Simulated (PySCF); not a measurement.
Atomic calculation for K

- system: K, configuration 1s2 2s2 2p6 3s2 3p6 4s1, multiplicity 2.
- method: unrestricted M06-2X, Sapporo-DKH3-DZP-2012, non-relativistic, point nucleus (PySCF)

## The input
```python
from pyscf import gto, scf, dft, mp, cc
import basis_set_exchange as bse
mol = gto.M(atom="K 0 0 0", charge=0, spin=1, symmetry="D2h",
            basis=gto.basis.parse(bse.get_basis("Sapporo-DKH3-DZP-2012", elements=["K"], fmt="nwchem", header=False)))
mf = dft.UKS(mol, xc="M062X")
mf.irrep_nelec = {'Ag': (4, 3), 'B1u': (2, 2), 'B2u': (2, 2), 'B3u': (2, 2)}
mf.kernel()
```

The script is an equivalent of what the driver set up; the driver started from orbitals of its own, so the log can be shorter than this script's would be, and it computed the properties (radii, ⟨L²⟩, response) afterwards. It held the occupations shell by shell, which the script's counts by irreducible representation don't always enforce.

Hardware: 1 thread of Arm Neoverse V1, 23 GiB of memory available, shared host.

The run was one of a batch that the task file lists, launched with:
```bash
OMP_NUM_THREADS=1 python <driver script> TASK.json OUT
```

## Log (extracts)
```
damping factor = 0
level_shift factor = 0
DIIS = <class 'pyscf.scf.diis.CDIIS'>
diis_start_cycle = 1
diis_space = 10
diis_damp = 0
SCF conv_tol = 1e-09
SCF conv_tol_grad = None
number electrons alpha = 10  beta = 9
XC functionals = M062X
    Y. Zhao and D. G. Truhlar.,  Theor. Chem. Acc. 120, 215 (2008)
    Y. Zhao and D. G. Truhlar.,  Theor. Chem. Acc. 120, 215 (2008)
cycle= 1 E= -599.209394422038  delta_E= -0.00259  |g|= 0.0125  |ddm|= 0.261
cycle= 2 E= -599.209597644736  delta_E= -0.000203  |g|= 0.00559  |ddm|= 0.122
cycle= 3 E= -599.209628321387  delta_E= -3.07e-05  |g|= 0.00135  |ddm|= 0.0401
cycle= 4 E= -599.20963902996  delta_E= -1.07e-05  |g|= 0.000106  |ddm|= 0.0472
cycle= 5 E= -599.209639100845  delta_E= -7.09e-08  |g|= 8.39e-06  |ddm|= 0.0041
cycle= 6 E= -599.209639101051  delta_E= -2.06e-10  |g|= 1.15e-06  |ddm|= 0.000191
converged SCF energy = -599.209639101051  <S^2> = 0.75013085  2S+1 = 2.0001308
```

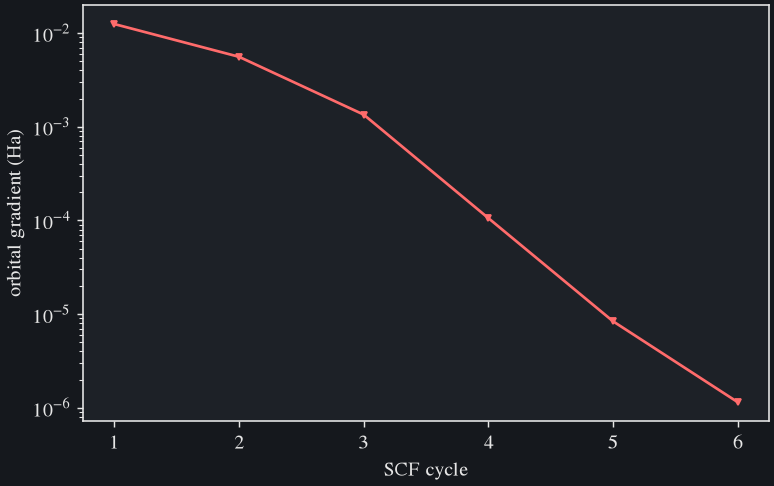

Convergence: orbital gradient against the SCF cycle. The residual falls at every step. It goes from 0.013 to 1.2×10⁻⁶ in 6 steps.

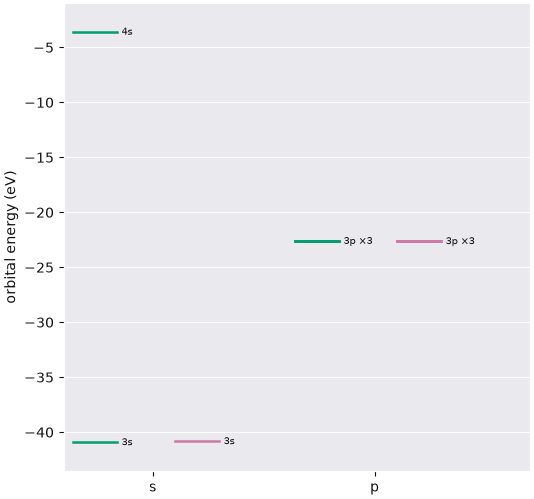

Orbital energies of the mean field, from the top down to −40.9 eV, by angular momentum, α spin at the left of each column and β at the right; ×n counts the orbitals under one label. The highest filled orbital is 4s α at −3.60 eV, the lowest empty one p α at 0.179 eV.

## Outcome

| quantity | value |
| --- | --- |
| outcome | converged |
| total energy | −599.209639 hartree |
| kinetic energy | 614.511097 hartree |
| ⟨S²⟩ | 0.750 |
| SCF iterations | 6 |

## What is odd here

The input is odd on purpose: basis contracted for another Hamiltonian. The program ran to the end. Its numbers are those of this setting; this run alone doesn't show how far the oddity moves them.

Run time: the PySCF run behind this needed 0.34 s of wall time on one thread of Arm Neoverse V1. The machine was shared, so the time is rough. Work shared with other runs, such as the integrals, isn't counted.
